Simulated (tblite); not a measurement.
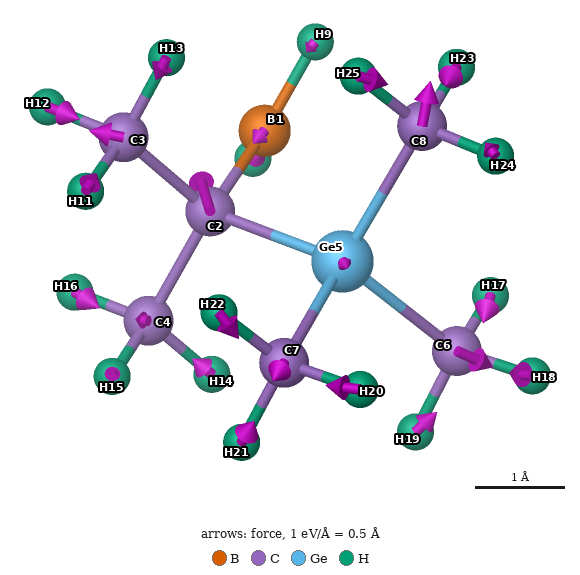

Starting geometry of C6H17BGe with the computed forces as purple arrows. The picture is a ball-and-stick view, seen from a free direction.

Theory: GFN2-xTB geometry optimisation, gas phase in tblite. 

Q: Is this structure relaxed? If not, where do the atoms go?

A: It isn't relaxed: the largest force vector, on a C atom, is 1.83 eV/Å. The final displacements have little in common with the starting forces (cosine between the two patterns 0.25). The largest move after the best rigid fit is that of an H atom, 0.70 Å. Largest moves by element: H 0.70 Å, C 0.15 Å, B 0.08 Å, Ge 0.07 Å. Some distances before and after: C–Ge 1.966 → 2.082 Å, B–C 1.608 → 1.541 Å, C–Ge 1.942 → 1.995 Å, C–Ge 1.956 → 2.002 Å. Among the angles between lasting bonds that change: B–C–Ge 107.3° → 97.8°, B–C–C 109.2° → 117.0°, B–C–C 110.5° → 116.7°. Among other motions, groups turn about B–C by about 30°. The energy falls by 0.417 eV in 55 geometry steps.

Cost: the GFN2-xTB geometry optimisation behind this (25 atoms in its input) took 0.85 s (wall time) on one thread of Arm Neoverse N1, with a peak memory of 0.18 GiB. The host was shared with other jobs, which can slow a run.
